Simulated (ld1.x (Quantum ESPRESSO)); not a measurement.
# Pseudopotential generation for Al

Aluminium (Al, Z = 13), core [He], reference valence 2s2 2p6 3s1.5 3p1.5, valence charge 11. Computed at this level: ultrasoft potential, LDA (PZ), scalar-relativistic, made with ld1.x (Quantum ESPRESSO) 7.5.

Input:
```
 &input
   title='Al', zed=13., rel=1, dft='PZ', iswitch=3,
   config='[Ne] 3s1.5 3p1.5',
   nld=2, rlderiv=1.55, eminld=-10.0, emaxld=5.0, deld=0.04
 /
 &inputp
   pseudotype=3, tm=.true., lloc=-1, rcloc=1.34,
   nlcc=.false.,
   which_augfun='PSQ', rmatch_augfun_nc=.true.,
   file_pseudopw='Al.UPF', file_wfcaegen='ae.wfc', file_wfcncgen='nc.wfc', file_beta='beta', file_chi='chi', file_wfcusgen='us.wfc'
 /
4
2S  1  0   2.00   0.00  1.24  1.40  0.0
3S  2  0   1.50   0.00  1.24  1.40  0.0
2P  2  1   6.00   0.00  1.08  1.20  0.0
3P  3  1   1.50   0.00  1.08  1.20  0.0
 &test
   configts(1)='2s2 2p6 3s1.5 3p1.5'
 /
```

Input of the test run:
```
 &input
   title='Al', zed=13., rel=1, dft='PZ', iswitch=2,
   config='[Ne] 3s1.5 3p1.5'
 /
 &test
   file_pseudo='Al.UPF', nconf=10,
   configts(1)='2s2 2p6 3s1.5 3p1.5',
   configts(2)='2s2 2p6 3s2 3p1',
   configts(3)='2s2 2p6 3s2 3p0',
   configts(4)='2s2 2p6 3s1 3p0',
   configts(5)='2s2 2p6 3s0 3p0',
   configts(6)='2s2 2p6 3s1 3p2',
   configts(7)='2s2 2p6 3s2 3p0.5',
   configts(8)='2s1 2p6 3s2 3p1',
   configts(9)='2s2 2p6 3s1.5 3p1.5', lsdts(9)=1,
   configts(10)='2s2 2p6 3s2 3p1', lsdts(10)=1
 /
```

Command:
```bash
ld1.x < Al.in > Al.out
```

Log:
```
     Program LD1 v.7.5
     --------------------------- All-electron run ----------------------------

     Al
     scalar relativistic calculation

     atomic number is 13.00
     dft =PZ   lsd =0 sic =0 latt =0  beta=0.20 tr2=1.0E-14
     Exchange-correlation= PZ
                           (   1   1   0   0   0   0   0)
     mesh =1135 r(mesh) = 100.48924 a.u. xmin = -7.00 dx = 0.01250
     1 Ry =  13.60569312 eV, c = 137.03599908

     n l     nl                  e(Ry)          e(Ha)          e(eV)
     1 0     1S 1( 2.00)      -110.6330       -55.3165     -1505.2382
     2 0     2S 1( 2.00)        -7.9680        -3.9840      -108.4108
     2 1     2P 1( 6.00)        -5.1905        -2.5952       -70.6199
     3 0     3S 1( 1.50)        -0.6079        -0.3039        -8.2704
     3 1     3P 1( 1.50)        -0.2288        -0.1144        -3.1135

     final scf error:  7.0E-15 reached in  20 iterations

     Etot =    -483.339951 Ry,    -241.669975 Ha,   -6576.175043 eV

     Ekin =     483.702719 Ry,     241.851360 Ha,    6581.110762 eV
     Encl =   -1157.088572 Ry,    -578.544286 Ha,  -15742.992026 eV
     Eh   =     224.943480 Ry,     112.471740 Ha,    3060.511962 eV
     Exc  =     -34.897578 Ry,     -17.448789 Ha,    -474.805741 eV

     normalization and overlap integrals

     s(1S/1S) =  1.000000  <r> =   0.1206  <r2> =    0.0196  r(max) =   0.0789
     s(2S/2S) =  1.000000  <r> =   0.6290  <r2> =    0.4747  r(max) =   0.4954
     s(2P/2P) =  1.000000  <r> =   0.6043  <r2> =    0.4649  r(max) =   0.4264
     s(3S/3S) =  1.000000  <r> =   2.5055  <r2> =    7.3411  r(max) =   2.0597
     s(3P/3P) =  1.000000  <r> =   3.3530  <r2> =   13.5087  r(max) =   2.5794

     ------------------------ End of All-electron run ------------------------

     --------------------- Generating US pseudopotential ---------------------

      Generating local potential from pseudized AE potential:
      Matching radius rcloc =   1.3400

      Local pseudo, rcloc= 1.330 Estimated cut-off energy=    13.53 Ry
      Wfc-us  2S rcutus= 1.398  Estimated cut-off energy=    28.50 Ry
      Wfc-us  3S rcutus= 1.398  Estimated cut-off energy=    60.17 Ry
      Wfc-us  2P rcutus= 1.203  Estimated cut-off energy=    57.77 Ry
      Wfc-us  3P rcutus= 1.203  Estimated cut-off energy=   112.35 Ry

     Q pseudized with Bessel functions
     Expected ecutrho=     249.4048 due to l1=  1   l2=  1

     ------------------- End of pseudopotential generation -------------------

     --------------------------- All-electron run ----------------------------

     Al
     scalar relativistic calculation

     atomic number is 13.00
     dft =PZ   lsd =0 sic =0 latt =0  beta=0.20 tr2=1.0E-14
     Exchange-correlation= PZ
                           (   1   1   0   0   0   0   0)
     mesh =1135 r(mesh) = 100.48924 a.u. xmin = -7.00 dx = 0.01250
     1 Ry =  13.60569312 eV, c = 137.03599908

     n l     nl                  e(Ry)          e(Ha)          e(eV)
     1 0     1S 1( 2.00)      -110.6330       -55.3165     -1505.2382
     2 0     2S 1( 2.00)        -7.9680        -3.9840      -108.4108
     2 1     2P 1( 6.00)        -5.1905        -2.5952       -70.6199
     3 0     3S 1( 1.50)        -0.6079        -0.3039        -8.2704
     3 1     3P 1( 1.50)        -0.2288        -0.1144        -3.1135

     final scf error:  7.0E-15 reached in  20 iterations

     Etot =    -483.339951 Ry,    -241.669975 Ha,   -6576.175043 eV

     Ekin =     483.702719 Ry,     241.851360 Ha,    6581.110762 eV
     Encl =   -1157.088572 Ry,    -578.544286 Ha,  -15742.992026 eV
     Eh   =     224.943480 Ry,     112.471740 Ha,    3060.511962 eV
     Exc  =     -34.897578 Ry,     -17.448789 Ha,    -474.805741 eV

     normalization and overlap integrals

     s(1S/1S) =  1.000000  <r> =   0.1206  <r2> =    0.0196  r(max) =   0.0789
     s(2S/2S) =  1.000000  <r> =   0.6290  <r2> =    0.4747  r(max) =   0.4954
     s(2P/2P) =  1.000000  <r> =   0.6043  <r2> =    0.4649  r(max) =   0.4264
     s(3S/3S) =  1.000000  <r> =   2.5055  <r2> =    7.3411  r(max) =   2.0597
     s(3P/3P) =  1.000000  <r> =   3.3530  <r2> =   13.5087  r(max) =   2.5794

     ------------------------ End of All-electron run ------------------------

     Computing logarithmic derivative in   1.55476
     Computing logarithmic derivative in   1.55476
     Computing the partial wave expansion
     R is outside the sphere for l=    0 j= 0.00
     R is outside the sphere for l=    0 j= 0.00
     R is outside the sphere for l=    1 j= 0.00
     R is outside the sphere for l=    1 j= 0.00

     ---------------------- Testing the pseudopotential ----------------------

     Al
     scalar relativistic calculation

     atomic number is 13.00   valence charge is 11.00
     dft =PZ   lsd =0 sic =0 latt =0  beta=0.20 tr2=1.0E-14
     mesh =1135 r(mesh) = 100.48924 xmin = -7.00 dx = 0.01250

     n l     nl             e AE (Ry)        e PS (Ry)    De AE-PS (Ry)
     1 0     2S   1( 2.00)       -7.96805       -7.96794       -0.00011
     2 1     2P   1( 6.00)       -5.19046       -5.19035       -0.00011
     2 0     3S   1( 1.50)       -0.60786       -0.60785       -0.00001
     3 1     3P   1( 1.50)       -0.22884       -0.22883       -0.00001

     eps = 1.0E-16  iter =  6

     Etot =    -483.339951 Ry,    -241.669975 Ha,   -6576.175043 eV
     Etotps =  -160.187296 Ry,     -80.093648 Ha,   -2179.459192 eV

     Ekin =      39.533454 Ry,      19.766727 Ha,     537.880042 eV
     Encl =    -286.736230 Ry,    -143.368115 Ha,   -3901.245154 eV
     Ehrt =     117.774268 Ry,      58.887134 Ha,    1602.400552 eV
     Ecxc =     -18.698833 Ry,      -9.349416 Ha,    -254.410583 eV
     Epseu=     -12.059955 Ry,      -6.029978 Ha,    -164.084049 eV

     ---------------------- End of pseudopotential test ----------------------
```

Output of the test run (extracts):
```
     ---------------------- Testing the pseudopotential ----------------------

     Al
     scalar relativistic calculation

     atomic number is 13.00   valence charge is 11.00
     dft =PZ   lsd =0 sic =0 latt =0  beta=0.20 tr2=1.0E-14
     mesh =1135 r(mesh) = 100.48924 xmin = -7.00 dx = 0.01250

     n l     nl             e AE (Ry)        e PS (Ry)    De AE-PS (Ry)
     1 0     2S   1( 2.00)       -7.96805       -7.96794       -0.00011
     2 1     2P   1( 6.00)       -5.19046       -5.19035       -0.00011
     2 0     3S   1( 1.50)       -0.60786       -0.60785       -0.00001
     3 1     3P   1( 1.50)       -0.22884       -0.22883       -0.00001

     eps = 1.0E-16  iter =  6

     Etot =    -483.339951 Ry,    -241.669975 Ha,   -6576.175043 eV
     Etotps =  -160.187296 Ry,     -80.093648 Ha,   -2179.459192 eV

     Ekin =      39.533454 Ry,      19.766727 Ha,     537.880042 eV
     Encl =    -286.736230 Ry,    -143.368115 Ha,   -3901.245154 eV
     Ehrt =     117.774268 Ry,      58.887134 Ha,    1602.400552 eV
     Ecxc =     -18.698833 Ry,      -9.349416 Ha,    -254.410583 eV
     Epseu=     -12.059955 Ry,      -6.029978 Ha,    -164.084049 eV

     ---------------------- End of pseudopotential test ----------------------

     ---------------------- Testing the pseudopotential ----------------------

     Al
     scalar relativistic calculation

     atomic number is 13.00   valence charge is 11.00
     dft =PZ   lsd =0 sic =0 latt =0  beta=0.20 tr2=1.0E-14
     mesh =1135 r(mesh) = 100.48924 xmin = -7.00 dx = 0.01250

     n l     nl             e AE (Ry)        e PS (Ry)    De AE-PS (Ry)
     1 0     2S   1( 2.00)       -7.90076       -7.85351       -0.04726  !
     2 1     2P   1( 6.00)       -5.12370       -5.07416       -0.04954  !
     2 0     3S   1( 2.00)       -0.57591       -0.56149       -0.01443  !
     3 1     3P   1( 1.00)       -0.20498       -0.19598       -0.00900  !

     eps = 4.0E-03  iter =201

     Etot =    -483.527466 Ry,    -241.763733 Ha,   -6578.726321 eV
     Etotps =  -159.885079 Ry,     -79.942539 Ha,   -2175.347320 eV
     dEtot_ae =      -0.187515 Ry
     dEtot_ps =       0.302217 Ry,   Delta E=      -0.489733 Ry

     Ekin =      39.848564 Ry,      19.924282 Ha,     542.167338 eV
     Encl =    -287.401423 Ry,    -143.700712 Ha,   -3910.295568 eV
     Ehrt =     118.348564 Ry,      59.174282 Ha,    1610.214247 eV
     Ecxc =     -18.744993 Ry,      -9.372496 Ha,    -255.038617 eV
     Epseu=     -11.935792 Ry,      -5.967896 Ha,    -162.394720 eV

     ---------------------- End of pseudopotential test ----------------------

     ---------------------- Testing the pseudopotential ----------------------

     Al
     scalar relativistic calculation

     atomic number is 13.00   valence charge is 11.00
     dft =PZ   lsd =0 sic =0 latt =0  beta=0.20 tr2=1.0E-14
     mesh =1135 r(mesh) = 100.48924 xmin = -7.00 dx = 0.01250

     n l     nl             e AE (Ry)        e PS (Ry)    De AE-PS (Ry)
     1 0     2S   1( 2.00)       -8.51576       -8.43580       -0.07996  !
     2 1     2P   1( 6.00)       -5.73950       -5.65439       -0.08511  !
     2 0     3S   1( 2.00)       -1.09686       -1.07160       -0.02526  !
     3 1     3P   1( 0.00)       -0.67303       -0.65792       -0.01511  !

     eps = 7.7E-03  iter =201

     Etot =    -483.097743 Ry,    -241.548871 Ha,   -6572.879633 eV
     Etotps =  -159.277944 Ry,     -79.638972 Ha,   -2167.086823 eV
     dEtot_ae =       0.242208 Ry
     dEtot_ps =       0.909352 Ry,   Delta E=      -0.667144 Ry

     Ekin =      38.394284 Ry,      19.197142 Ha,     522.380846 eV
     Encl =    -280.746797 Ry,    -140.373398 Ha,   -3819.754764 eV
     Ehrt =     112.162528 Ry,      56.081264 Ha,    1526.048931 eV
     Ecxc =     -18.383780 Ry,      -9.191890 Ha,    -250.124068 eV
     Epseu=     -10.704178 Ry,      -5.352089 Ha,    -145.637767 eV

     ---------------------- End of pseudopotential test ----------------------

     ---------------------- Testing the pseudopotential ----------------------

     Al
     scalar relativistic calculation

     atomic number is 13.00   valence charge is 11.00
     dft =PZ   lsd =0 sic =0 latt =0  beta=0.20 tr2=1.0E-14
     mesh =1135 r(mesh) = 100.48924 xmin = -7.00 dx = 0.01250

     n l     nl             e AE (Ry)        e PS (Ry)    De AE-PS (Ry)
     1 0     2S   1( 2.00)       -9.41847       -9.40195       -0.01651  !
     2 1     2P   1( 6.00)       -6.64206       -6.62191       -0.02015  !
     2 0     3S   1( 1.00)       -1.75925       -1.75729       -0.00196
     3 1     3P   1( 0.00)       -1.27835       -1.27960        0.00125

     eps = 2.2E-16  iter =  7

     Etot =    -481.673544 Ry,    -240.836772 Ha,   -6553.502421 eV
     Etotps =  -158.520761 Ry,     -79.260380 Ha,   -2156.784823 eV
     dEtot_ae =       1.666407 Ry
     dEtot_ps =       1.666535 Ry,   Delta E=      -0.000128 Ry

     Ekin =      34.518813 Ry,      17.259407 Ha,     469.652381 eV
     Encl =    -270.899777 Ry,    -135.449889 Ha,   -3685.779236 eV
     Ehrt =     103.892361 Ry,      51.946181 Ha,    1413.527582 eV
     Ecxc =     -17.853861 Ry,      -8.926931 Ha,    -242.914160 eV
     Epseu=      -8.178296 Ry,      -4.089148 Ha,    -111.271390 eV

     ---------------------- End of pseudopotential test ----------------------

     ---------------------- Testing the pseudopotential ----------------------

     Al
     scalar relativistic calculation

     atomic number is 13.00   valence charge is 11.00
     dft =PZ   lsd =0 sic =0 latt =0  beta=0.20 tr2=1.0E-14
     mesh =1135 r(mesh) = 100.48924 xmin = -7.00 dx = 0.01250

     n l     nl             e AE (Ry)        e PS (Ry)    De AE-PS (Ry)
     1 0     2S   1( 2.00)      -10.43674      -10.47032        0.03358  !
     2 1     2P   1( 6.00)       -7.65948       -7.65948        0.00000
     2 0     3S   1( 0.00)       -2.36529       -2.36529        0.00000
     3 1     3P   1( 0.00)       -1.82391       -1.82391        0.00000

     eps = 1.5E-19  iter =  4

     Etot =    -479.583633 Ry,    -239.791817 Ha,   -6525.067739 eV
     Etotps =   -66.897498 Ry,     -33.448749 Ha,    -910.186831 eV
     dEtot_ae =       3.756318 Ry
     dEtot_ps =      93.289798 Ry,   Delta E=     -89.533480 Ry

     Ekin =     -66.897498 Ry,     -33.448749 Ha,    -910.186831 eV
     Encl =       0.000000 Ry,       0.000000 Ha,       0.000000 eV
     Ehrt =       0.000000 Ry,       0.000000 Ha,       0.000000 eV
     Ecxc =       0.000000 Ry,       0.000000 Ha,       0.000000 eV

     ---------------------- End of pseudopotential test ----------------------
```

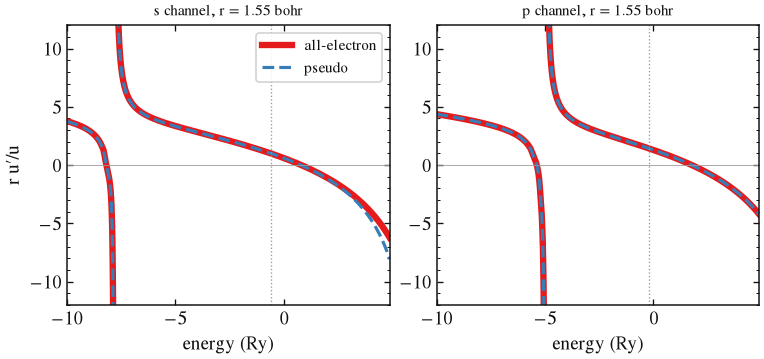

*Logarithmic derivatives r u′/u at the test radius against energy, all-electron atom (solid) and pseudo-atom (dashed). Here u = r R(r). The dotted line marks the reference energy of the channel.*

- Poles, where the radial function vanishes at the test radius: s: all-electron at -7.8 Ry, pseudo at -7.8 Ry; p: all-electron at -5.0 Ry, pseudo at -5.0 Ry.
- Zeros of the logarithmic derivative: s: all-electron -8.2 and 0.8 Ry, pseudo -8.2 and 0.8 Ry; p: all-electron -5.4 and 1.8 Ry, pseudo -5.4 and 1.8 Ry.
- Ghost states: the plot shows none: pseudo and all-electron curves have the same branches in all channels drawn. The separate test gives: no ghost state below the valence levels in the s, p, d, f channels.

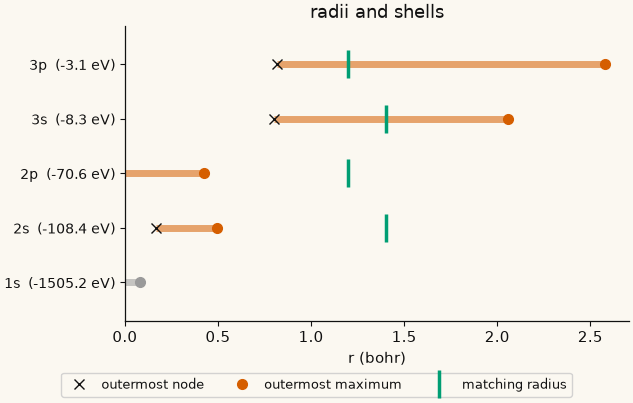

*Outer shells of the all-electron reference atom: each bar runs from the outermost node (or the nucleus) to the outermost maximum of u(r); the tick is the radius chosen for the pseudo-wave. Shells without a tick have no pseudo-wave of their own. Levels, nodes and maxima are from ld1.x, scalar-relativistic.*

- Radii against the shells: 2s: 1.40 bohr, outside the maximum; 2p: 1.20 bohr, outside the maximum; 3s: 1.40 bohr, between node and maximum; 3p: 1.20 bohr, between node and maximum.

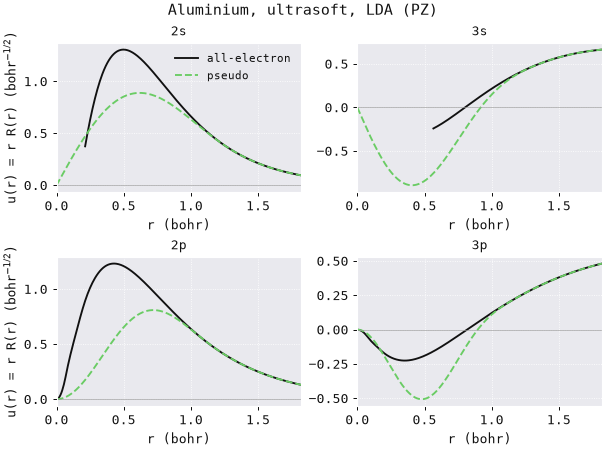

*Partial waves u(r) = r R(r), all-electron (solid) and pseudo (dashed). The innermost oscillations of some all-electron curves aren't drawn. Reference configuration 2s2 2p6 3s1.5 3p1.5.*

- Matching radii: 2s at 1.40 bohr; 3s at 1.40 bohr; 2p at 1.20 bohr; 3p at 1.20 bohr. The curves merge smoothly, so the plot gives these only roughly.
- Nodes of the pseudo-waves: 2s has no node; 3s has a node at about 0.9 bohr; 2p has no node; 3p has a node at about 0.9 bohr. A node in 3s and 3p is allowed, since a lower shell of the same l is also in the valence.

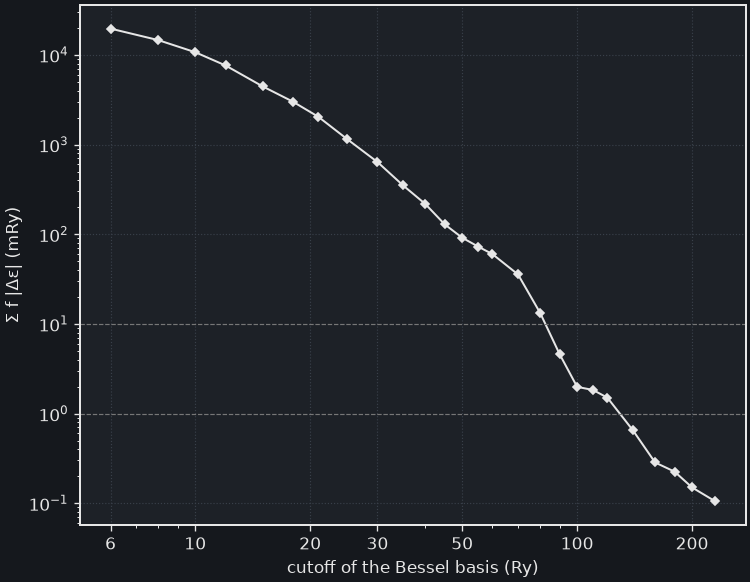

*The pseudo-atom Hamiltonian at the reference potential is diagonalised in spherical Bessel functions (20 bohr box) up to the cutoff. Curve: occupation-weighted sum of the valence levels' distances from their values at 400 Ry.*

- Error at 12 Ry: about 7600 mRy.
- Cutoffs for 10 and 1 mRy in the occupation-weighted sum of levels: 90 Ry and 140 Ry, on the ladder of cutoffs that was run.

Key numbers:

- outcome: generated
- cutoffs needed: 90 Ry and 140 Ry (the cutoffs, on a coarse ladder, from which the occupation-weighted sum of valence levels, in a spherical-Bessel basis at the reference potential, stays within 10 and 1 mRy of its value at 400 Ry); ghost states and empty shells don't enter this sum
- ghost test: no ghost state below the valence levels in the s, p, d, f channels (spherical-Bessel basis up to 400 Ry, 20 bohr box)
- configuration tests: test run stopped at test 5 of 9 (negative rho), 3 before it not solved
- lowest eigenvalue of the overlap operator S in a Bessel basis (separate test): 0.12 (p channel)
- density cutoff estimated by the generator: 249 Ry
- largest excitation error among the tests solved: -1.7 meV (all-electron minus pseudo) for 2s2 2p6 3s1 3p0
- range over which the phases arctan(r u′/u) at the test radius agree within 0.05 rad (a looser test near the poles than one of phase shifts): s: over the whole range computed; p: over the whole range computed
- hardware: 1 CPU thread, shared host
- wall time: 2.1 s
